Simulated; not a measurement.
**CH3FS: geometry optimisation**

Aim: relax CH3FS at this level.

Method: RKS r2SCAN-D4/def2-SVP; program: unnamed code.

### Step 1. Starting geometry

SMILES `FCS`, 6 atoms, charge 0, spin multiplicity 1.

Atoms are counted from 1 here; the program's logs count them from 0.

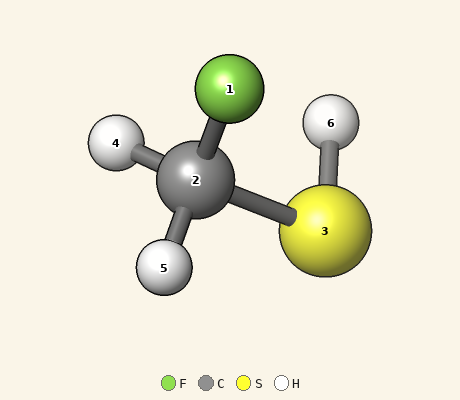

The starting geometry (fluorine green, carbon grey, sulfur yellow, hydrogen white); atoms are numbered from 1 in the order of the file.

Coordinates:

```
F     0.66994    0.10613   -1.39086
C    -0.00853   -0.39334   -0.30232
S    -0.81102    0.88315    0.71164
H     0.69469   -0.98528    0.31997
H    -0.83790   -1.04915   -0.64547
H     0.33482    1.37450    1.26093
```

### Step 2. Relaxation

File input.yaml:

```yaml
crystal:
  periodic: [false, false, false]
  atoms:
    - { symbol: F, position_ang: [0.669936, 0.106126, -1.390859] }
    - { symbol: C, position_ang: [-0.008535, -0.393344, -0.302316] }
    - { symbol: S, position_ang: [-0.811017, 0.883148, 0.711645] }
    - { symbol: H, position_ang: [0.694694, -0.985277, 0.319967] }
    - { symbol: H, position_ang: [-0.837902, -1.049151, -0.645469] }
    - { symbol: H, position_ang: [0.334822, 1.374498, 1.260931] }
basis:
  gaussian: { orbitals: def2-SVP }
hamiltonian:
  xc: r2scan
  dispersion: d4
output:
  forces: true
relax:
  f_tol: 0.003
  max_steps: 120
```

On the command line:

```bash
$ dft run input.yaml --threads 1 --pin off --max-ram 2560MiB --backend cpu --events-out ev --progress --plain --runs-dir out
```

The log of the run:

```text
Warning: RAYON_NUM_THREADS=1 ignored (pool sized by the plan → 1); use --threads N
The last accepted step is kept in <dir> (removed where the run ends without a failure and the disk answers)
Engine: dft, x86_64-unknown-linux-gnu
Functional definition: r2SCAN
  parameter k0 = 0.174
  parameter k1 = 0.065
  parameter a1 = 4.9479
  exchange = r2scan_x(k0 = k0, k1 = k1, a1 = a1)
  correlation = r2scan_c
685 factors; their error is unknown
mean field evaluation 1: about -14627.3603 eV, gradient 2.6e1 eV
mean field evaluation 2: about -14626.3478 eV, gradient 3.4e1 eV
mean field evaluation 4: about -14628.8943 eV, gradient 8.7e-1 eV
mean field evaluation 8: about -14628.8971 eV, gradient 1.7e-2 eV
mean field evaluation 16: about -14628.8557 eV, gradient 1.1e-5 eV
mean field -14628.85573326 eV, -537.6005324027 hartree, gradient 1.1e-5 eV, S^2 0.000000; 0 other end points of the search recorded, 0 dependent functions left out
the calculation of the forces begins
reference -14628.85573949 eV, -537.6005326316 hartree; 17, 17 occupied and 44, 44 virtual orbitals, 685 factors
relax step   1: F+E_penalty+E_count = -14628.87355844 eV  Δ(F+E_penalty+E_count) = +0.000e0 eV  max|allowed force component| = 3.355e-1 eV/Å  Δτ_max = 0.0000 Å  (26 SCF iters, accepted)
these checks for a lower state are left out or cut short: starts, cluster_reference, orbital_swaps, neighbouring_geometries, increment
685 factors; their error is unknown
mean field -14628.86139343 eV, -537.6007404101 hartree, gradient 1.0e-5 eV, S^2 0.000000; 0 other end points of the search recorded, 0 dependent functions left out
the calculation of the forces begins
reference -14628.86139964 eV, -537.6007406384 hartree; 17, 17 occupied and 44, 44 virtual orbitals, 685 factors
relax step   2: F+E_penalty+E_count = -14628.87921944 eV  Δ(F+E_penalty+E_count) = -5.661e-3 eV  max|allowed force component| = 1.132e-1 eV/Å  Δτ_max = 0.0116 Å  (29 SCF iters, accepted)
these checks for a lower state are left out or cut short: starts, cluster_reference, orbital_swaps, neighbouring_geometries, increment
685 factors; their error is unknown
mean field -14628.86199423 eV, -537.6007624890 hartree, gradient 1.0e-5 eV, S^2 0.000000; 0 other end points of the search recorded, 0 dependent functions left out
the calculation of the forces begins
reference -14628.86200043 eV, -537.6007627168 hartree; 17, 17 occupied and 44, 44 virtual orbitals, 685 factors
relax step   3: F+E_penalty+E_count = -14628.87982105 eV  Δ(F+E_penalty+E_count) = -6.016e-4 eV  max|allowed force component| = 1.922e-2 eV/Å  Δτ_max = 0.0077 Å  (30 SCF iters, accepted)
these checks for a lower state are left out or cut short: starts, cluster_reference, orbital_swaps, neighbouring_geometries, increment
685 factors; their error is unknown
mean field evaluation 32: about -14628.9024 eV, gradient 1.4e-1 eV
mean field -14628.86202111 eV, -537.6007634771 hartree, gradient 8.8e-5 eV, S^2 0.000000; 0 other end points of the search recorded, 0 dependent functions left out
the calculation of the forces begins
reference -14628.86202732 eV, -537.6007637050 hartree; 17, 17 occupied and 44, 44 virtual orbitals, 685 factors
relax step   4: F+E_penalty+E_count = -14628.87984750 eV  Δ(F+E_penalty+E_count) = -2.645e-5 eV  max|allowed force component| = 8.871e-3 eV/Å  Δτ_max = 0.0025 Å  (19 SCF iters, accepted)
these checks for a lower state are left out or cut short: starts, cluster_reference, orbital_swaps, neighbouring_geometries, increment
685 factors; their error is unknown
mean field -14628.86202492 eV, -537.6007636169 hartree, gradient 3.4e-5 eV, S^2 0.000000; 0 other end points of the search recorded, 0 dependent functions left out
the calculation of the forces begins
reference -14628.86203112 eV, -537.6007638448 hartree; 17, 17 occupied and 44, 44 virtual orbitals, 685 factors
relax step   5: F+E_penalty+E_count = -14628.87985157 eV  Δ(F+E_penalty+E_count) = -4.076e-6 eV  max|allowed force component| = 4.196e-3 eV/Å  Δτ_max = 0.0005 Å  (19 SCF iters, accepted)
these checks for a lower state are left out or cut short: starts, cluster_reference, orbital_swaps, neighbouring_geometries, increment
685 factors; their error is unknown
mean field -14628.86202529 eV, -537.6007636305 hartree, gradient 4.9e-5 eV, S^2 0.000000; 0 other end points of the search recorded, 0 dependent functions left out
the calculation of the forces begins
reference -14628.86203149 eV, -537.6007638584 hartree; 17, 17 occupied and 44, 44 virtual orbitals, 685 factors
relax step   6: F+E_penalty+E_count = -14628.87985191 eV  Δ(F+E_penalty+E_count) = -3.332e-7 eV  max|allowed force component| = 7.934e-4 eV/Å  Δτ_max = 0.0007 Å  (19 SCF iters, accepted)
685 factors; their error is unknown
mean field -14628.86202529 eV, -537.6007636305 hartree, gradient 4.9e-5 eV, S^2 0.000000; 1 other end points of the search recorded, 0 dependent functions left out
the calculation of the forces begins
reference -14628.86203149 eV, -537.6007638584 hartree; 17, 17 occupied and 44, 44 virtual orbitals, 685 factors
Total energy: -14628.87985811 eV, -537.6014189745 hartree
Atom 0 at     0.663892     0.107521    -1.379406 Å, force    -0.000368     0.000107     0.000664 eV/Å
Atom 1 at    -0.011401    -0.394804    -0.296524 Å, force     0.000475     0.000793    -0.000610 eV/Å
Atom 2 at    -0.805166     0.882977     0.707476 Å, force     0.000399    -0.000499    -0.000127 eV/Å
Atom 3 at     0.691980    -0.981522     0.315780 Å, force    -0.000003    -0.000323     0.000432 eV/Å
Atom 4 at    -0.830383    -1.045379    -0.645809 Å, force    -0.000410    -0.000190    -0.000056 eV/Å
Atom 5 at     0.333075     1.367207     1.252382 Å, force    -0.000092     0.000111    -0.000302 eV/Å
Dipole moment:     0.099514    -0.219581     0.229317 e Å
```

Wall time 38 s (1 thread of Intel Xeon at 2.50GHz (Skylake/Cascade Lake), shared host); peak memory 0.14 GiB.

Energy and force along the way:

| step | energy from step 1 (eV) | largest force component (eV/Å) |
| --- | --- | --- |
| 1 | 0.0000 | 0.3355 |
| 2 | -0.0057 | 0.1132 |
| 3 | -0.0063 | 0.0192 |
| 4 | -0.0063 | 0.0089 |
| 5 | -0.0063 | 0.0042 |
| 6 | -0.0063 | 0.0008 |

Bond lengths before and after, largest changes first:

| bond | before (Å) | after (Å) | change (Å) |
| --- | --- | --- | --- |
| S3–H6 | 1.362 | 1.352 | -0.011 |
| C2–H5 | 1.112 | 1.103 | -0.009 |
| C2–S3 | 1.817 | 1.809 | -0.008 |
| C2–H4 | 1.110 | 1.102 | -0.008 |
| F1–C2 | 1.376 | 1.371 | -0.005 |

### Step 3. Summary of results

| quantity | value |
| --- | --- |
| energy gained | 0.0063 eV |
| root mean square move | 0.009 Å |
| dipole moment | 1.60 D |

In words: Bond lengths: F1–C2 1.371 Å, C2–S3 1.809 Å, C2–H4 1.102 Å, C2–H5 1.103 Å, S3–H6 1.352 Å. Angles: F1–C2–S3 113.3°, F1–C2–H4 108.6°, F1–C2–H5 109.4°, S3–C2–H4 110.4°, S3–C2–H5 105.5°, H4–C2–H5 109.6°, C2–S3–H6 96.2°. No frequencies were computed here.
